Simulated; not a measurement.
# Gate voltage at the highest density: graphene bilayer, AB

A layer charged from two gates alike needs a voltage that grows with the carrier density; the slope is e over the total capacitance.

**Method.** Plane waves with PAW datasets (the program's set soft_2), PBE-D3(BJ); isolated slab, charged sheets 4 Å from the outer atoms behind model barriers, atoms held, Fermi-Dirac smearing of 0.02585 eV. The voltage is that of the gates (their mean) against the layer's Fermi level, from the uncharged case, which has no gap over 0.05 eV.

```tsv
run	added electrons (10¹³ per cm²)	gate voltage (V)
run 1	−1.00	−0.44
run 2	−2.00	−0.81
run 3	−4.00	−1.48
run 4	−7.00	−2.43
run 5	−11.00	?
```

Q: Estimate the withheld value from the rows shown.

A least-squares line through the 4 rows shown has slope 0.3300 and intercept −0.1350; no row lies more than 0.03 V off it. The capacitance is 1.602/0.3300 = 4.86 µF/cm², against 4.43 µF/cm² for plates 4 Å apart in vacuum on both sides; it is the larger, as where the added charge has its centre outside the outer atoms (not examined here). The line misses the origin, so the series is curved at low densities. At −11.00 it gives 0.3300 × (−11.00) + (−0.1350) = −3.77 V, beyond the rows fitted. Rounding and scatter of the rows alone allow about ±0.063 V there.

The run itself gives −3.65 V: a miss of +0.12 V, or 3.3 % of the value. The capacitance rises towards the highest density, as where a small density of states, a quantum capacitance in series, grows with doping.

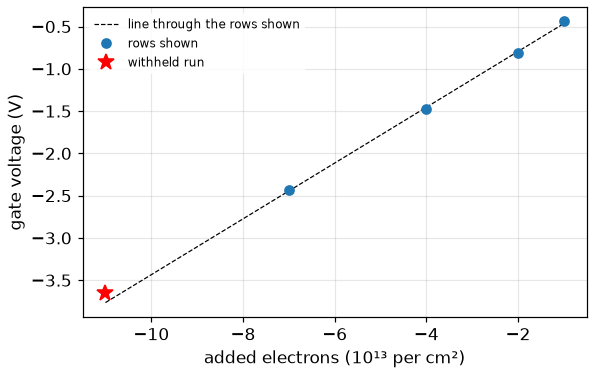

The fit and the withheld run.

Caveats: The gates are model sheets, not atoms, and low densities sample few k-points.

Wall times in the study that this comes from, which may hold more runs than are used here (PBE-D3(BJ), C, 4 atoms, cutoff 420 eV), all on 4 threads of Intel Xeon 6975P-C (Granite Rapids), shared host:

| run | charge | k-mesh | wall time |
| --- | --- | --- | --- |
| cell relaxation | 0 | 18×18×1 | 4.2 s |
| SCF, bands and DOS | 0 | 114×114×1 | 44 s |
| SCF and bands | +0.005264 | 114×114×1 | 45 s |
| SCF and bands | +0.010528 | 114×114×1 | 46 s |
| SCF and bands | +0.021054 | 114×114×1 | 45 s |
| SCF and bands | +0.036846 | 114×114×1 | 46 s |
| SCF and bands | +0.0579 | 114×114×1 | 46 s |
| SCF, bands and DOS | -0.010528 | 114×114×1 | 54 s |
| SCF, bands and DOS | -0.031582 | 114×114×1 | 51 s |

[Logs are printed without paths, hosts, clocks, repeated set-up lines and the standing remarks that a program may print on its own settings, such as how far it seeks lower states.]
